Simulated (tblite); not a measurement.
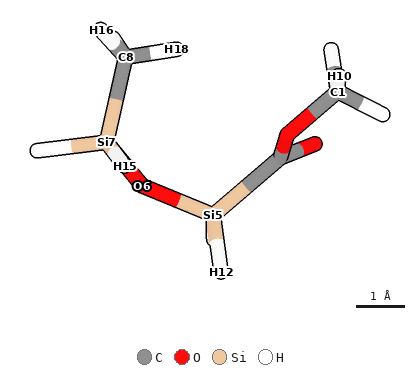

*The structure as given in the input (stick view, seen at a tilt; atoms are numbered from 1 in the order of the input).*

C$_{3}$H$_{10}$O$_{3}$Si$_{2}$: geometry relaxation (part 1 of 2)

- system: C$_{3}$H$_{10}$O$_{3}$Si$_{2}$, SMILES COC(=O)[SiH2]O[SiH2]C
- method: GFN2-xTB geometry optimisation, gas phase (tblite 0.8.0)

**Input file**
```
{"job": {"xc": "GFN2-xTB", "basis": "xTB", "kind": "relax"}, "charge": 0, "multiplicity": 1}
C     -2.495700     1.100300    -0.764600
O     -1.243600     0.482000    -0.995500
C     -1.239200    -0.879700    -0.801000
O     -2.226000    -1.530700    -0.486200
Si     0.401700    -1.796400    -1.061700
O      1.622200    -1.311100    -0.050300
Si     2.256400     0.108000     0.539800
C      1.231300     0.870700     1.878600
H     -3.245800     0.714100    -1.463800
H     -2.390600     2.175000    -0.933800
H     -2.831200     0.951800     0.269200
H      0.878900    -1.590900    -2.462200
H      0.243400    -3.265700    -0.901100
H      3.615800    -0.175700     1.069400
H      2.399300     1.067100    -0.579900
H      1.683400     1.785100     2.264000
H      1.105800     0.185200     2.723200
H      0.225200     1.117100     1.508700
```

The first line tells a small driver script what to run in tblite; the rest is the geometry in Å.

Launch command:
```bash
OMP_NUM_THREADS=1 python <driver script> task.json out
```

**Log**
```
step      E/eV     max force
  0    -742.03143    1.616
  1    -742.13994    1.257
  2    -742.17637    0.992
  3    -742.19871    0.342
  4    -742.22249    0.363
  5    -742.24088    0.488
  6    -742.26563    0.513
  7    -742.28162    0.278
  8    -742.29210    0.236
  9    -742.29935    0.284
 10    -742.30656    0.326
 11    -742.31290    0.222
 12    -742.31762    0.125
 13    -742.32087    0.138
 14    -742.32353    0.145
 15    -742.32605    0.117
 16    -742.32860    0.109
 17    -742.33108    0.116
 18    -742.33340    0.134
 19    -742.33571    0.143
 20    -742.33809    0.119
 21    -742.34043    0.121
 22    -742.34264    0.100
 23    -742.34458    0.089
 24    -742.34602    0.086
 25    -742.34706    0.076
 26    -742.34803    0.092
 27    -742.34928    0.089
 28    -742.35077    0.088
 29    -742.35199    0.077
 30    -742.35264    0.050
 31    -742.35303    0.054
 32    -742.35346    0.057
 33    -742.35398    0.060
 34    -742.35443    0.041
 35    -742.35472    0.034
 36    -742.35472    0.034
 37    -742.35483    0.032
 38    -742.35531    0.070
 39    -742.35544    0.052
 40    -742.35556    0.048
 41    -742.35585    0.041
 42    -742.35604    0.043
 43    -742.35639    0.045
 44    -742.35664    0.031
 45    -742.35685    0.034
 46    -742.35703    0.033
 47    -742.35727    0.045
 48    -742.35756    0.045
 49    -742.35787    0.039
 50    -742.35817    0.048
 51    -742.35850    0.051
 52    -742.35886    0.046
 53    -742.35922    0.053
 54    -742.35956    0.046
 55    -742.35989    0.046
 56    -742.36022    0.053
 57    -742.36057    0.052
 58    -742.36090    0.044
 59    -742.36123    0.051
 60    -742.36160    0.060
 61    -742.36204    0.054
 62    -742.36259    0.059
 63    -742.36328    0.062
 64    -742.36409    0.081
 65    -742.36489    0.094
 66    -742.36559    0.077
 67    -742.36620    0.058
 68    -742.36673    0.060
 69    -742.36707    0.063
 70    -742.36733    0.100
 71    -742.36764    0.054
 72    -742.36804    0.033
 73    -742.36847    0.049
 74    -742.36908    0.056
 75    -742.36951    0.049
 76    -742.36988    0.046
 77    -742.37018    0.045
 78    -742.37050    0.042
 79    -742.37070    0.025
 80    -742.37082    0.019
 81    -742.37087    0.019
 82    -742.37095    0.030
 83    -742.37103    0.039
 84    -742.37112    0.036
 85    -742.37120    0.024
 86    -742.37125    0.015
 87    -742.37128    0.014
 88    -742.37132    0.021
 89    -742.37136    0.019
 90    -742.37140    0.033
 91    -742.37144    0.020
 92    -742.37148    0.016
 93    -742.37152    0.015
 94    -742.37156    0.017
 95    -742.37163    0.023
 96    -742.37173    0.029
 97    -742.37182    0.026
 98    -742.37188    0.019
 99    -742.37193    0.018
100    -742.37197    0.020
101    -742.37203    0.018
102    -742.37208    0.016
103    -742.37212    0.020
104    -742.37216    0.014
105    -742.37221    0.024
106    -742.37226    0.023
107    -742.37231    0.017
108    -742.37234    0.013
109    -742.37237    0.017
110    -742.37243    0.026
111    -742.37251    0.031
112    -742.37261    0.033
113    -742.37273    0.042
114    -742.37288    0.038
115    -742.37307    0.061
116    -742.37329    0.047
117    -742.37346    0.075
118    -742.37364    0.030
119    -742.37379    0.030
120    -742.37412    0.053
121    -742.37451    0.061
122    -742.37490    0.063
123    -742.37420    0.319
124    -742.37533    0.059
125    -742.37547    0.025
126    -742.37566    0.021
127    -742.37590    0.024
128    -742.37597    0.034
129    -742.37605    0.025
130    -742.37612    0.022
131    -742.37616    0.018
132    -742.37620    0.019
133    -742.37624    0.014
134    -742.37627    0.020
135    -742.37630    0.009
136    -742.37632    0.023
137    -742.37635    0.018
138    -742.37638    0.021
139    -742.37644    0.023
140    -742.37650    0.030
141    -742.37656    0.025
142    -742.37660    0.023
143    -742.37663    0.014
144    -742.37666    0.040
145    -742.37670    0.015
146    -742.37673    0.013
147    -742.37678    0.023
148    -742.37681    0.022
149    -742.37687    0.017
150    -742.37690    0.019
151    -742.37693    0.020
152    -742.37695    0.014
153    -742.37699    0.012
154    -742.37702    0.012
155    -742.37705    0.013
156    -742.37707    0.015
157    -742.37711    0.017
158    -742.37715    0.015
159    -742.37720    0.014
160    -742.37723    0.028
161    -742.37723    0.037
162    -742.37726    0.011
163    -742.37728    0.014
164    -742.37732    0.021
165    -742.37734    0.012
166    -742.37736    0.011
167    -742.37738    0.013
168    -742.37741    0.012
169    -742.37743    0.013
170    -742.37746    0.014
171    -742.37750    0.015
172    -742.37753    0.017
173    -742.37756    0.016
174    -742.37758    0.010
175    -742.37760    0.010
176    -742.37761    0.011
177    -742.37763    0.008
178    -742.37764    0.016
179    -742.37765    0.009
180    -742.37766    0.008
181    -742.37766    0.007
182    -742.37767    0.007
183    -742.37768    0.008
184    -742.37770    0.011
185    -742.37771    0.012
186    -742.37772    0.014
187    -742.37772    0.013
188    -742.37773    0.011
189    -742.37774    0.008
190    -742.37776    0.010
191    -742.37778    0.012
192    -742.37780    0.015
193    -742.37781    0.013
194    -742.37783    0.009
195    -742.37784    0.008
196    -742.37785    0.007
197    -742.37786    0.007
198    -742.37787    0.007
199    -742.37788    0.008
200    -742.37789    0.005
201    -742.37789    0.015
202    -742.37789    0.008
203    -742.37790    0.006
204    -742.37791    0.007
205    -742.37791    0.006
206    -742.37792    0.005
207    -742.37793    0.005
208    -742.37793    0.006
209    -742.37794    0.006
210    -742.37794    0.006
211    -742.37795    0.006
212    -742.37795    0.006
213    -742.37796    0.007
214    -742.37797    0.006
215    -742.37797    0.005
216    -742.37797    0.005
217    -742.37798    0.005
218    -742.37798    0.005
219    -742.37799    0.004
```

**Trajectory as extended XYZ (Å, eV, eV/Å), 12 frames, from step=0 to step=219**
```
18
Properties=species:S:1:pos:R:3:forces:R:3 step=0 energy=-742.03143
C    -2.4957    1.1003   -0.7646   -0.2850   0.4470  -0.0520
O    -1.2436    0.4820   -0.9955   -0.2300  -1.4440   0.3950
C    -1.2392   -0.8797   -0.8010   -0.7770   0.1140   0.2770
O    -2.2260   -1.5307   -0.4862    0.6750   1.1600  -0.3340
Si    0.4017   -1.7964   -1.0617    1.5280  -0.4210  -0.3170
O     1.6222   -1.3111   -0.0503   -0.7470   0.3690  -0.3370
Si    2.2564    0.1080    0.5398    0.9940  -0.3190  -0.9070
C     1.2313    0.8707    1.8786   -0.9400   0.2040   0.7000
H    -3.2458    0.7141   -1.4638    0.0350  -0.0850   0.1860
H    -2.3906    2.1750   -0.9338    0.2240  -0.1380  -0.0500
H    -2.8312    0.9518    0.2692    0.0290  -0.1800  -0.1790
H     0.8789   -1.5909   -2.4622   -0.1920   0.1460   0.4200
H     0.2434   -3.2657   -0.9011   -0.0210   0.5990   0.2780
H     3.6158   -0.1757    1.0694   -0.3940  -0.2470  -0.1940
H     2.3993    1.0671   -0.5799   -0.0900  -0.2320   0.1170
H     1.6834    1.7851    2.2640   -0.0990  -0.1480  -0.0950
H     1.1058    0.1852    2.7232   -0.0250   0.1800  -0.1170
H     0.2252    1.1171    1.5087    0.3140  -0.0060   0.2090
18
Properties=species:S:1:pos:R:3:forces:R:3 step=19 energy=-742.33571
C    -2.4479    1.0775   -0.7636   -0.0430   0.0120   0.0260
O    -1.2265    0.3725   -0.9517    0.0160   0.0020  -0.0100
C    -1.2792   -0.9590   -0.7922    0.0100  -0.0510  -0.0150
O    -2.2985   -1.5341   -0.4931    0.0050   0.0220  -0.0220
Si    0.4270   -1.7884   -1.1098   -0.0320   0.0020   0.0130
O     1.5173   -1.1437   -0.1115   -0.0250   0.0570  -0.0570
Si    2.2758    0.1727    0.5035   -0.0310  -0.0040   0.0200
C     1.2042    0.8903    1.8946    0.0300  -0.0090  -0.0280
H    -3.2051    0.6996   -1.4504   -0.0480  -0.0310  -0.0460
H    -2.2594    2.1294   -0.9513    0.1280   0.0350  -0.0530
H    -2.8074    0.9405    0.2554   -0.0350  -0.0410   0.1020
H     0.8344   -1.4870   -2.4859   -0.0570  -0.0730   0.0670
H     0.3301   -3.1899   -0.7176    0.0410   0.0580  -0.0550
H     3.5301   -0.4103    0.9711    0.0420   0.0210   0.0360
H     2.4613    1.1300   -0.5878    0.0170   0.0200   0.0190
H     1.6272    1.7995    2.3114    0.0330  -0.0200  -0.0150
H     1.0978    0.1743    2.7068   -0.0530   0.0330  -0.0160
H     0.2102    1.1326    1.5251    0.0020  -0.0320   0.0330
18
Properties=species:S:1:pos:R:3:forces:R:3 step=39 energy=-742.35544
C    -2.4273    1.0733   -0.7524   -0.0040   0.0080   0.0060
O    -1.2339    0.3188   -0.9274    0.0040   0.0080   0.0130
C    -1.3199   -1.0136   -0.7941    0.0350   0.0370  -0.0120
O    -2.3548   -1.5752   -0.5326   -0.0230  -0.0240  -0.0020
Si    0.4026   -1.7998   -1.1196   -0.0140   0.0050  -0.0050
O     1.4930   -1.0413   -0.2093    0.0140  -0.0030  -0.0060
Si    2.2806    0.2003    0.5069    0.0040   0.0130  -0.0020
C     1.2026    0.8970    1.9014   -0.0040  -0.0020  -0.0040
H    -3.1976    0.7256   -1.4434    0.0010  -0.0080  -0.0060
H    -2.1689    2.1094   -0.9551    0.0000   0.0090  -0.0040
H    -2.8004    0.9643    0.2679    0.0050  -0.0150   0.0150
H     0.7323   -1.5678   -2.5245    0.0010  -0.0160  -0.0150
H     0.4100   -3.1913   -0.6952   -0.0050  -0.0170   0.0210
H     3.5117   -0.4218    0.9934   -0.0070  -0.0120   0.0080
H     2.5343    1.2032   -0.5279    0.0010   0.0150  -0.0070
H     1.6404    1.7943    2.3299   -0.0160  -0.0200   0.0000
H     1.0728    0.1769    2.7062   -0.0040   0.0110  -0.0170
H     0.2137    1.1540    1.5287    0.0120   0.0120   0.0190
18
Properties=species:S:1:pos:R:3:forces:R:3 step=59 energy=-742.36123
C    -2.4235    1.0744   -0.7160   -0.0070   0.0120   0.0020
O    -1.2090    0.3517   -0.8822   -0.0290  -0.0040   0.0160
C    -1.2967   -0.9846   -0.8217   -0.0210  -0.0260  -0.0020
O    -2.3424   -1.5554   -0.6240   -0.0120  -0.0110  -0.0170
Si    0.4073   -1.8084   -1.1249    0.0460  -0.0120   0.0190
O     1.5257   -0.9986   -0.2969    0.0130   0.0130   0.0190
Si    2.2818    0.2203    0.4899    0.0100   0.0050  -0.0070
C     1.1844    0.8895    1.8846    0.0180   0.0010  -0.0230
H    -3.1755    0.6991   -1.4139    0.0010   0.0310   0.0050
H    -2.1936    2.1177   -0.9153   -0.0050   0.0050  -0.0030
H    -2.8036    0.9507    0.3008    0.0220   0.0020  -0.0070
H     0.7309   -1.7134   -2.5470   -0.0060   0.0120  -0.0050
H     0.3787   -3.1649   -0.5961    0.0060  -0.0160   0.0190
H     3.4942   -0.4145    1.0129   -0.0260   0.0030  -0.0320
H     2.5593    1.2450   -0.5199    0.0030  -0.0110   0.0310
H     1.6476    1.7507    2.3570   -0.0140   0.0060   0.0190
H     1.0117    0.1451    2.6583    0.0000  -0.0080  -0.0230
H     0.2142    1.2020    1.5074    0.0000  -0.0010  -0.0100
```

Cost: the GFN2-xTB geometry optimisation behind this (18 atoms in its input) needed 2.2 s on one thread of Intel Xeon at 2.8 GHz. The host was shared with other jobs.
